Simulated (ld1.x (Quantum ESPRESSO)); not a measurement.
**Pd: generating and testing a PAW potential**

Do these settings give a usable potential? It is generated, then checked for transferability, scattering, ghosts and hardness.

The numbers are computed with ld1.x (Quantum ESPRESSO) 7.5 (LDA (PW92), scalar-relativistic, spin-unpolarised reference atom).

## Step 1: The design

The settings as typed:

* element: palladium (Pd, Z = 46)
* type: PAW
* frozen core: [Ar] 3d10
* valence charge: 18
* reference configuration: 4s2 4p6 4d9 5s0 5p0 (charge +1)
* partial waves: 4s (bound): rcut 1.25, rcutus 1.50 bohr; 5s (bound, empty): rcut 1.25, rcutus 1.50 bohr; 4p (bound): rcut 1.40, rcutus 1.55 bohr; 5p (bound, empty): rcut 1.40, rcutus 1.55 bohr; 4d (bound): rcut 1.65, rcutus 2.10 bohr; 4d channel at 2.15 Ry: rcut 1.65, rcutus 2.10 bohr
* local potential: all-electron potential smoothed inside 1.45 bohr (lloc = -1)
* core correction: Bessel-smoothed model core, default radius (core density twice the valence density)
* augmentation charge: PSQ, inside the norm-conserving radii

The nodes and maxima of the atom's own shells, from an earlier all-electron run, set the scale for the radii.

All-electron outer shells of the reference configuration (LDA (PW92), scalar-relativistic, ld1.x):

```csv
shell,level (eV),outermost node (bohr),outermost maximum (bohr)
3p,-527.23,0.15,0.34
3d,-337.37,–,0.28
4s,-96.79,0.45,0.85
4p,-62.63,0.46,0.91
4d,-14.89,0.45,1.09
5s,-11.37,1.14,2.42
5p,-6.38,1.29,3.07
```

## Step 2: Generation

Pd.in reads:

```
 &input
   title='Pd', zed=46., rel=1, dft='PW', iswitch=3,
   config='[Kr] 4d9 5s0 5p0',
   nld=3, rlderiv=2.30, eminld=-9.0, emaxld=5.0, deld=0.04
 /
 &inputp
   pseudotype=3, lpaw=.true., tm=.true., lloc=-1, rcloc=1.45,
   nlcc=.true., new_core_ps=.true.,
   which_augfun='PSQ', rmatch_augfun_nc=.true.,
   file_pseudopw='Pd.UPF', file_wfcaegen='ae.wfc', file_wfcncgen='nc.wfc', file_beta='beta', file_chi='chi', file_wfcusgen='us.wfc'
 /
6
4S  1  0   2.00   0.00  1.25  1.50  0.0
5S  2  0   0.00   0.00  1.25  1.50  0.0
4P  2  1   6.00   0.00  1.40  1.55  0.0
5P  3  1   0.00   0.00  1.40  1.55  0.0
4D  3  2   9.00   0.00  1.65  2.10  0.0
4D  3  2   0.00   2.15  1.65  2.10  0.0
 &test
   configts(1)='4s2 4p6 4d9 5s0 5p0'
 /
```

Command:

```console
$ ld1.x < Pd.in > Pd.out
```

What the program wrote to Pd.out (without the banner and most projector matrices):

```text
     Program LD1 v.7.5
     --------------------------- All-electron run ----------------------------

     Pd
     scalar relativistic calculation

     atomic number is 46.00
     dft =PW   lsd =0 sic =0 latt =0  beta=0.20 tr2=1.0E-14
     Exchange-correlation= PW
                           (   1   4   0   0   0   0   0)
     mesh =1235 r(mesh) =  99.12271 a.u. xmin = -7.00 dx = 0.01250
     1 Ry =  13.60569312 eV, c = 137.03599908

     n l     nl                  e(Ry)          e(Ha)          e(eV)
     1 0     1S 1( 2.00)     -1774.7803      -887.3902    -24147.1167
     2 0     2S 1( 2.00)      -259.9012      -129.9506     -3536.1358
     2 1     2P 1( 6.00)      -233.2589      -116.6294     -3173.6486
     3 0     3S 1( 2.00)       -47.5083       -23.7541      -646.3829
     3 1     3P 1( 6.00)       -38.7510       -19.3755      -527.2338
     4 0     4S 1( 2.00)        -7.1138        -3.5569       -96.7878
     4 1     4P 1( 6.00)        -4.6034        -2.3017       -62.6325
     3 2     3D 1(10.00)       -24.7963       -12.3982      -337.3711
     4 2     4D 1( 9.00)        -1.0942        -0.5471       -14.8872
     5 0     5S 1( 0.00)        -0.8359        -0.4180       -11.3736
     5 1     5P 1( 0.00)        -0.4689        -0.2344        -6.3795

     final scf error:  6.1E-15 reached in  28 iterations

     Etot =  -10081.575392 Ry,   -5040.787696 Ha, -137166.820974 eV

     Ekin =   10454.367516 Ry,    5227.183758 Ha,  142238.916215 eV
     Encl =  -24334.360752 Ry,  -12167.180376 Ha, -331085.844734 eV
     Eh   =    4075.907039 Ry,    2037.953519 Ha,   55455.540366 eV
     Exc  =    -277.489194 Ry,    -138.744597 Ha,   -3775.432820 eV

     normalization and overlap integrals

     s(1S/1S) =  1.000000  <r> =   0.0319  <r2> =    0.0014  r(max) =   0.0207
     s(2S/2S) =  1.000000  <r> =   0.1385  <r2> =    0.0226  r(max) =   0.1175
     s(2P/2P) =  1.000000  <r> =   0.1207  <r2> =    0.0178  r(max) =   0.0938
     s(3S/3S) =  1.000000  <r> =   0.3800  <r2> =    0.1652  r(max) =   0.3443
     s(3P/3P) =  1.000000  <r> =   0.3792  <r2> =    0.1671  r(max) =   0.3358
     s(4S/4S) =  1.000000  <r> =   0.9444  <r2> =    1.0121  r(max) =   0.8469
     s(4P/4P) =  1.000000  <r> =   1.0395  <r2> =    1.2412  r(max) =   0.9129
     s(3D/3D) =  1.000000  <r> =   0.3579  <r2> =    0.1529  r(max) =   0.2819
     s(4D/4D) =  1.000000  <r> =   1.4632  <r2> =    2.6233  r(max) =   1.0875
     s(5S/5S) =  1.000000  <r> =   2.8463  <r2> =    9.2059  r(max) =   2.4202
     s(5P/5P) =  1.000000  <r> =   3.6776  <r2> =   15.5100  r(max) =   3.0690

     ------------------------ End of All-electron run ------------------------

     --------------------- Generating PAW atomic setup --------------------

      Generating local potential from pseudized AE potential:
      Matching radius rcloc =   1.4500

      Local pseudo, rcloc= 1.450 Estimated cut-off energy=    11.74 Ry

      Computing core charge for nlcc:

       r > 0.61 : true rho core
      Core charge pseudized with two Bessel functions
      Integrated core pseudo-charge :  17.08
      Wfc-us  4S rcutus= 1.486  Estimated cut-off energy=    24.72 Ry
      Wfc-us  5S rcutus= 1.486  Estimated cut-off energy=    49.53 Ry
      Wfc-us  4P rcutus= 1.563  Estimated cut-off energy=    34.56 Ry
      Wfc-us  5P rcutus= 1.563  Estimated cut-off energy=    62.85 Ry
      Wfc-us  4D rcutus= 2.109  Estimated cut-off energy=    26.47 Ry
      Wfc-us  4D rcutus= 2.109  Estimated cut-off energy=    22.86 Ry

     Required augmentation: PSQ   radius:    2.100000

     Q pseudized with Bessel functions
     Expected ecutrho=     231.1403 due to l1=  0   l2=  2

     Estimated PAW energy = -501.450847 Ryd

     The PAW screened D coefficients
    11.03749     5.05293     0.00000     0.00000     0.00000     0.00000
     5.05293     2.07153     0.00000     0.00000     0.00000     0.00000
     0.00000     0.00000     0.44001     0.81550     0.00000     0.00000
     0.00000     0.00000     0.81550     0.24318     0.00000     0.00000
     0.00000     0.00000     0.00000     0.00000    -0.75881    -0.16519
     0.00000     0.00000     0.00000     0.00000    -0.16519     0.41231

     The PAW descreened D coefficients (US)
    -0.25066    -0.77423     0.00000     0.00000     0.00000     0.00000
    -0.77423    -1.05669     0.00000     0.00000     0.00000     0.00000
     0.00000     0.00000     0.97479    -0.55409     0.00000     0.00000
     0.00000     0.00000    -0.55409    -0.86035     0.00000     0.00000
     0.00000     0.00000     0.00000     0.00000     3.28423     3.15311
     0.00000     0.00000     0.00000     0.00000     3.15311     2.92096

     ------------------- End of pseudopotential generation -------------------

     [... the all-electron block is printed once more ...]


     Computing logarithmic derivative in   2.28789
     Computing logarithmic derivative in   2.28789
     Computing the partial wave expansion
     R is outside the sphere for l=    0 j= 0.00
     R is outside the sphere for l=    0 j= 0.00
     R is outside the sphere for l=    1 j= 0.00
     R is outside the sphere for l=    1 j= 0.00
     R is outside the sphere for l=    2 j= 0.00
     R is outside the sphere for l=    2 j= 0.00

     ---------------------- Testing the pseudopotential ----------------------

     Pd
     scalar relativistic calculation

     atomic number is 46.00   valence charge is 18.00
     dft = SLA  PW   NOGX NOGC   lsd =0 sic =0 latt =0  beta=0.20 tr2=1.0E-14
     mesh =1235 r(mesh) =  99.12271 xmin = -7.00 dx = 0.01250

     n l     nl             e AE (Ry)        e PS (Ry)    De AE-PS (Ry)
     1 0     4S   1( 2.00)       -7.11377       -7.11377       -0.00000
     2 1     4P   1( 6.00)       -4.60341       -4.60341        0.00000
     3 2     4D   1( 9.00)       -1.09419       -1.09419        0.00000
     2 0     5S   1( 0.00)       -0.83594       -0.83594       -0.00000
     3 1     5P   1( 0.00)       -0.46888       -0.46888       -0.00001

     eps = 6.6E-16  iter =  4

     Etot =  -10081.575392 Ry,   -5040.787696 Ha, -137166.820974 eV
     Etotps =  -501.450843 Ry,    -250.725421 Ha,   -6822.586285 eV

     Ekin =     347.147577 Ry,     173.573789 Ha,    4723.183402 eV
     Encl =    -782.896847 Ry,    -391.448424 Ha,  -10651.854248 eV
     Ehrt =     211.787620 Ry,     105.893810 Ha,    2881.517365 eV
     Ecxc =    -277.489193 Ry,    -138.744596 Ha,   -3775.432804 eV
     (Ecc =     -76.831447 Ry,     -38.415724 Ha,   -1045.345090 eV)

     ---------------------- End of pseudopotential test ----------------------
```

It took 2.4 s on 1 thread of Neoverse-V1, shared host. (Generation and the later configuration tests together.)

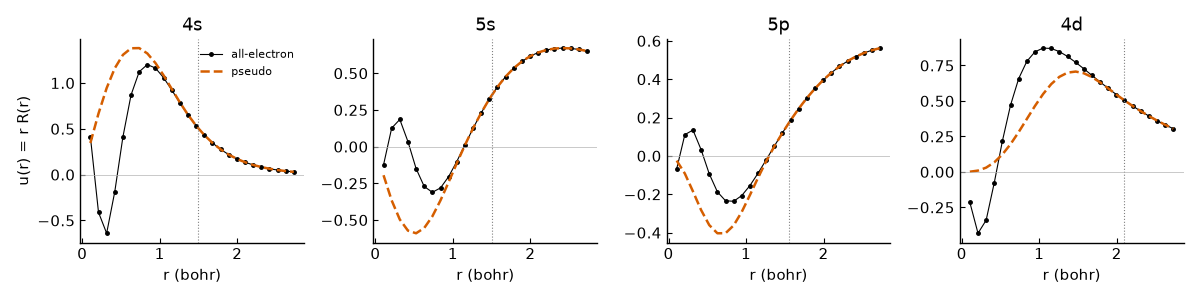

Bound waves of the atom and their pseudo partners (4s, 5s, 5p, 4d), with the matching radii dotted. The curves join 26 sampled radii, too few to resolve the innermost nodes.

## Step 3: Transferability test

Pd.test.in reads:

```
 &input
   title='Pd', zed=46., rel=1, dft='PW', iswitch=2,
   config='[Kr] 4d9 5s0 5p0'
 /
 &test
   file_pseudo='Pd.UPF', nconf=10,
   configts(1)='4s2 4p6 4d9 5s0 5p0',
   configts(2)='4s2 4p6 4d10 5s0 5p0',
   configts(3)='4s2 4p6 4d8 5s0 5p0',
   configts(4)='4s2 4p6 4d7 5s0 5p0',
   configts(5)='4s2 4p6 4d9 5s1 5p0',
   configts(6)='4s2 4p6 4d6 5s0 5p0',
   configts(7)='4s2 4p5 4d10 5s0 5p0',
   configts(8)='4s1 4p6 4d10 5s0 5p0',
   configts(9)='4s2 4p6 4d9 5s0 5p0', lsdts(9)=1,
   configts(10)='4s2 4p6 4d8 5s0 5p0', lsdts(10)=1
 /
```

Command:

```console
$ ld1.x < Pd.test.in > Pd.test.out
```

Pd.test.out, the pseudopotential blocks:

```text
     ---------------------- Testing the pseudopotential ----------------------

     Pd
     scalar relativistic calculation

     atomic number is 46.00   valence charge is 18.00
     dft =SLA  PW   NOGX NOGC   lsd =0 sic =0 latt =0  beta=0.20 tr2=1.0E-14
     mesh =1235 r(mesh) =  99.12271 xmin = -7.00 dx = 0.01250

     n l     nl             e AE (Ry)        e PS (Ry)    De AE-PS (Ry)
     1 0     4S   1( 2.00)       -7.11377       -7.11377       -0.00000
     2 1     4P   1( 6.00)       -4.60341       -4.60341        0.00000
     3 2     4D   1( 9.00)       -1.09419       -1.09419        0.00000
     2 0     5S   1( 0.00)       -0.83594       -0.83594       -0.00000
     3 1     5P   1( 0.00)       -0.46888       -0.46888       -0.00001

     eps = 6.5E-16  iter =  4

     Etot =  -10081.575392 Ry,   -5040.787696 Ha, -137166.820974 eV
     Etotps =  -501.450843 Ry,    -250.725421 Ha,   -6822.586285 eV

     Ekin =     347.147577 Ry,     173.573789 Ha,    4723.183402 eV
     Encl =    -782.896847 Ry,    -391.448424 Ha,  -10651.854248 eV
     Ehrt =     211.787620 Ry,     105.893810 Ha,    2881.517365 eV
     Ecxc =    -277.489193 Ry,    -138.744596 Ha,   -3775.432804 eV
     (Ecc =     -76.831447 Ry,     -38.415724 Ha,   -1045.345090 eV)

     ---------------------- End of pseudopotential test ----------------------

     ---------------------- Testing the pseudopotential ----------------------

     Pd
     [...]
     n l     nl             e AE (Ry)        e PS (Ry)    De AE-PS (Ry)
     1 0     4S   1( 2.00)       -6.27937       -6.27982        0.00046
     2 1     4P   1( 6.00)       -3.77496       -3.77536        0.00040
     3 2     4D   1(10.00)       -0.31669       -0.31693        0.00024
     2 0     5S   1( 0.00)       -0.26540       -0.26542        0.00001
     3 1     5P   1( 0.00)       -0.02615       -0.02615       -0.00000

     eps = 5.8E-15  iter = 15

     Etot =  -10082.265343 Ry,   -5041.132671 Ha, -137176.208239 eV
     Etotps =  -502.140933 Ry,    -251.070467 Ha,   -6831.975442 eV
     dEtot_ae =      -0.689951 Ry
     dEtot_ps =      -0.690090 Ry,   Delta E=       0.000139 Ry

     [...]
     ---------------------- End of pseudopotential test ----------------------

     ---------------------- Testing the pseudopotential ----------------------

     Pd
     [...]
     n l     nl             e AE (Ry)        e PS (Ry)    De AE-PS (Ry)
     1 0     4S   1( 2.00)       -8.12532       -8.12481       -0.00052
     2 1     4P   1( 6.00)       -5.60287       -5.60244       -0.00043
     3 2     4D   1( 8.00)       -2.02698       -2.02667       -0.00031
     2 0     5S   1( 0.00)       -1.51247       -1.51230       -0.00016
     3 1     5P   1( 0.00)       -1.04476       -1.04463       -0.00012

     eps = 6.3E-15  iter = 15

     Etot =  -10080.025858 Ry,   -5040.012929 Ha, -137145.738499 eV
     Etotps =  -499.901368 Ry,    -249.950684 Ha,   -6801.504608 eV
     dEtot_ae =       1.549533 Ry
     dEtot_ps =       1.549475 Ry,   Delta E=       0.000059 Ry

     [...]
     ---------------------- End of pseudopotential test ----------------------

     ---------------------- Testing the pseudopotential ----------------------

     Pd
     [...]
     n l     nl             e AE (Ry)        e PS (Ry)    De AE-PS (Ry)
     1 0     4S   1( 2.00)       -9.26822       -9.26747       -0.00075
     2 1     4P   1( 6.00)       -6.72811       -6.72757       -0.00054
     3 2     4D   1( 7.00)       -3.07703       -3.07659       -0.00044
     2 0     5S   1( 0.00)       -2.26988       -2.26949       -0.00039
     3 1     5P   1( 0.00)       -1.71279       -1.71245       -0.00034

     eps = 7.7E-15  iter = 10

     Etot =  -10077.482879 Ry,   -5038.741440 Ha, -137111.139506 eV
     Etotps =  -497.358519 Ry,    -248.679260 Ha,   -6766.907383 eV
     dEtot_ae =       4.092512 Ry
     dEtot_ps =       4.092324 Ry,   Delta E=       0.000189 Ry

     [...]
     ---------------------- End of pseudopotential test ----------------------

     ---------------------- Testing the pseudopotential ----------------------

     Pd
     [...]
     n l     nl             e AE (Ry)        e PS (Ry)    De AE-PS (Ry)
     1 0     4S   1( 2.00)       -6.52377       -6.52390        0.00013
     2 1     4P   1( 6.00)       -4.01121       -4.01133        0.00012
     3 2     4D   1( 9.00)       -0.50713       -0.50718        0.00005
     2 0     5S   1( 1.00)       -0.34193       -0.34192       -0.00000
     3 1     5P   1( 0.00)       -0.06645       -0.06645       -0.00001

     eps = 8.1E-15  iter = 13

     Etot =  -10082.159380 Ry,   -5041.079690 Ha, -137174.766545 eV
     Etotps =  -502.034935 Ry,    -251.017468 Ha,   -6830.533263 eV
     dEtot_ae =      -0.583989 Ry
     dEtot_ps =      -0.584092 Ry,   Delta E=       0.000103 Ry

     [...]
     ---------------------- End of pseudopotential test ----------------------

     ---------------------- Testing the pseudopotential ----------------------

     Pd
     [...]
     n l     nl             e AE (Ry)        e PS (Ry)    De AE-PS (Ry)
     1 0     4S   1( 2.00)      -10.51693      -10.51627       -0.00066
     2 1     4P   1( 6.00)       -7.95440       -7.95421       -0.00019
     3 2     4D   1( 6.00)       -4.22377       -4.22342       -0.00035
     2 0     5S   1( 0.00)       -3.09515       -3.09445       -0.00069
     3 1     5P   1( 0.00)       -2.45631       -2.45559       -0.00072

     eps = 3.6E-15  iter = 12

     Etot =  -10073.840358 Ry,   -5036.920179 Ha, -137061.580477 eV
     Etotps =  -493.715955 Ry,    -246.857977 Ha,   -6717.347768 eV
     dEtot_ae =       7.735034 Ry
     dEtot_ps =       7.734888 Ry,   Delta E=       0.000146 Ry

     [...]
     ---------------------- End of pseudopotential test ----------------------

     ---------------------- Testing the pseudopotential ----------------------

     Pd
     [...]
     n l     nl             e AE (Ry)        e PS (Ry)    De AE-PS (Ry)
     1 0     4S   1( 2.00)       -7.21959       -7.21981        0.00021
     2 1     4P   1( 5.00)       -4.69739       -4.69758        0.00019
     3 2     4D   1(10.00)       -1.15330       -1.15316       -0.00013
     2 0     5S   1( 0.00)       -0.84386       -0.84373       -0.00013
     3 1     5P   1( 0.00)       -0.47125       -0.47117       -0.00008

     eps = 1.6E-15  iter =  9

     Etot =  -10078.051010 Ry,   -5039.025505 Ha, -137118.869321 eV
     Etotps =  -497.923838 Ry,    -248.961919 Ha,   -6774.598940 eV
     dEtot_ae =       3.524381 Ry
     dEtot_ps =       3.527005 Ry,   Delta E=      -0.002623 Ry

     [...]
     ---------------------- End of pseudopotential test ----------------------

     ---------------------- Testing the pseudopotential ----------------------

     Pd
     [...]
     n l     nl             e AE (Ry)        e PS (Ry)    De AE-PS (Ry)
     1 0     4S   1( 1.00)       -7.24513       -7.24522        0.00009
     2 1     4P   1( 6.00)       -4.71794       -4.71810        0.00016
     3 2     4D   1(10.00)       -1.16241       -1.16218       -0.00023
     2 0     5S   1( 0.00)       -0.84172       -0.84158       -0.00014
     3 1     5P   1( 0.00)       -0.46931       -0.46922       -0.00009

     eps = 2.5E-16  iter = 12

     Etot =  -10075.526261 Ry,   -5037.763131 Ha, -137084.518361 eV
     Etotps =  -495.399151 Ry,    -247.699575 Ha,   -6740.248816 eV
     dEtot_ae =       6.049130 Ry
     dEtot_ps =       6.051692 Ry,   Delta E=      -0.002562 Ry

     [...]
     ---------------------- End of pseudopotential test ----------------------

     ---------------------- Testing the pseudopotential ----------------------

     Pd
     [...]
     n l     nl             e AE (Ry)        e PS (Ry)    De AE-PS (Ry)
     1 0     4S   1( 1.00)       -7.13599       -7.13598       -0.00001
     2 1     4P   1( 3.00)       -4.62623       -4.62622       -0.00001
     3 2     4D   1( 5.00)       -1.11530       -1.11529       -0.00000
     2 0     5S   1( 0.00)       -0.84495       -0.84495        0.00000
     3 1     5P   1( 0.00)       -0.47395       -0.47395       -0.00000
     1 0     4S   2( 1.00)       -7.08905       -7.08904       -0.00001
     2 1     4P   2( 3.00)       -4.57811       -4.57811        0.00000
     3 2     4D   2( 4.00)       -1.07098       -1.07099        0.00001
     2 0     5S   2( 0.00)       -0.82608       -0.82607       -0.00001
     3 1     5P   2( 0.00)       -0.46332       -0.46332       -0.00001

     eps = 8.5E-15  iter =  9

     Etot =  -10081.586467 Ry,   -5040.793233 Ha, -137166.971657 eV
     Etotps =  -501.461915 Ry,    -250.730958 Ha,   -6822.736931 eV
     dEtot_ae =      -0.011075 Ry
     dEtot_ps =      -0.011072 Ry,   Delta E=      -0.000003 Ry

     [...]
     ---------------------- End of pseudopotential test ----------------------

     ---------------------- Testing the pseudopotential ----------------------

     Pd
     [...]
     n l     nl             e AE (Ry)        e PS (Ry)    De AE-PS (Ry)
     1 0     4S   1( 1.00)       -8.17088       -8.17031       -0.00057
     2 1     4P   1( 3.00)       -5.64965       -5.64916       -0.00049
     3 2     4D   1( 5.00)       -2.07132       -2.07099       -0.00033
     2 0     5S   1( 0.00)       -1.53312       -1.53298       -0.00014
     3 1     5P   1( 0.00)       -1.05844       -1.05835       -0.00009
     1 0     4S   2( 1.00)       -8.06987       -8.06933       -0.00054
     2 1     4P   2( 3.00)       -5.54628       -5.54585       -0.00043
     3 2     4D   2( 3.00)       -1.97389       -1.97357       -0.00032
     2 0     5S   2( 0.00)       -1.48762       -1.48744       -0.00018
     3 1     5P   2( 0.00)       -1.02816       -1.02802       -0.00014

     eps = 2.6E-15  iter = 12

     Etot =  -10080.074494 Ry,   -5040.037247 Ha, -137146.400223 eV
     Etotps =  -499.950010 Ry,    -249.975005 Ha,   -6802.166418 eV
     dEtot_ae =       1.500898 Ry
     dEtot_ps =       1.500833 Ry,   Delta E=       0.000065 Ry

     [...]
     ---------------------- End of pseudopotential test ----------------------
```

Excitation and ionisation energies from 4s2 4p6 4d9 5s0 5p0, with the error of the potential. Spin-polarised rows fill open shells by Hund's rule and count from the unpolarised reference.

```tsv
valence configuration	charge	ΔE all-electron (eV)	error AE − PS (meV)
4s2 4p6 4d10 5s0 5p0	0	-9.387	+1.9
4s2 4p6 4d8 5s0 5p0	+2	21.082	+0.8
4s2 4p6 4d7 5s0 5p0	+3	55.681	+2.6
4s2 4p6 4d9 5s1 5p0	0	-7.946	+1.4
4s2 4p6 4d6 5s0 5p0	+4	105.240	+2.0
4s2 4p5 4d10 5s0 5p0	+1	47.952	-36
4s1 4p6 4d10 5s0 5p0	+1	82.303	-35
4s2 4p6 4d9 5s0 5p0 (spin-polarised)	+1	-0.151	0.0
4s2 4p6 4d8 5s0 5p0 (spin-polarised)	+2	20.421	+0.9
```

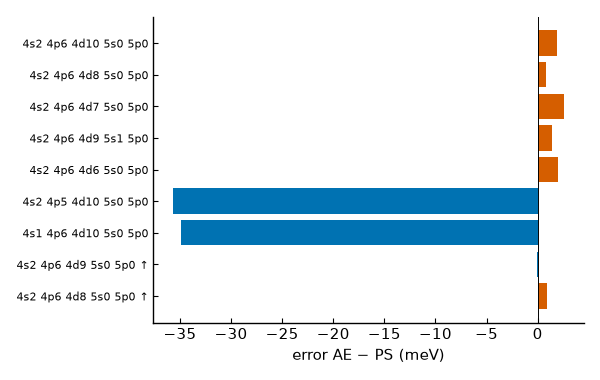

Error of the potential in each test configuration; ↑ marks spin-polarised tests.

## Step 4: Scattering by logarithmic derivatives

Taken from the files of the generation run. The phase is arctan(r·u′/u) with u = r·R, unwrapped, with energies in Ry. A pole is an energy at which the radial function vanishes at the test radius. The pseudo phase is shifted by a multiple of π to meet the all-electron one at the reference energy. Levels narrower than the energy grid can be missing from the poles. Left out: p, where the overlap operator is not positive , so their phases aren't trusted. The last column is the largest difference on the grid between −1 and +1 Ry.

| channel | radius (bohr) | reference (Ry) | poles AE | poles PS | window around the reference with phases within 0.05 rad (Ry) | largest difference near zero (rad) |
| --- | --- | --- | --- | --- | --- | --- |
| s | 2.29 | -0.84 | -7.07, 2.93 | -7.07, 2.95 | the whole range | 0.000 |
| d | 2.29 | -1.09 | -0.60 | -0.60 | the whole range | 0.001 |

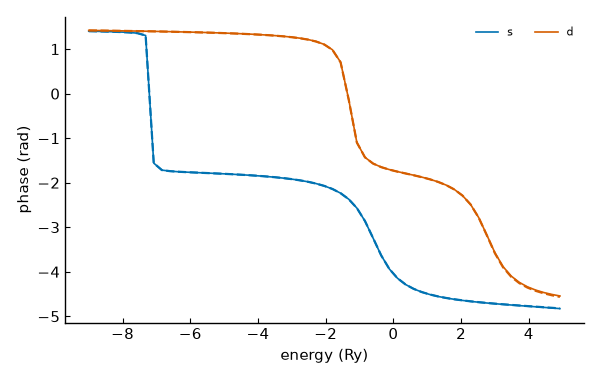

All-electron (solid) and pseudo (dashed) phases against energy.

## Step 5: Plane-wave convergence, by spherical Bessel functions

This step uses the generator's waves and projectors in a separate script. Basis: spherical Bessel functions vanishing at 20 bohr, q² up to the cutoff; potential fixed at the reference.

No cutoffs are read. The overlap operator is not positive in p (lowest eigenvalue -0.149), so the test is not defined there. The ghost test is not conclusive.

## Step 6: Summary of results

| quantity | value |
| --- | --- |
| cutoffs | not determined |
| bound ghosts | not determined |
| largest test error (AE − PS), unpolarised tests | -36 meV, for 4s2 4p5 4d10 5s0 5p0 |
| largest phase difference near zero energy, channels read | 0.001 rad |
| lowest eigenvalue of the overlap (Bessel basis) | -0.149 (p) |
| density cutoff estimated by the generator | 231 Ry |

The overlap operator is not positive definite in p, so a plane-wave run would break down once the basis is large enough. By total energies transferability is fair: the largest error is 36 meV on 48.0 eV, for 4s2 4p5 4d10 5s0 5p0. That test lies far up in energy; among those under 40 eV, nearer to bonding, the largest error is 1.9 meV. No cutoffs are read. Ghosts could not be judged. Near zero energy the phases of the channels with partial waves that could be evaluated agree within 0.001 rad.
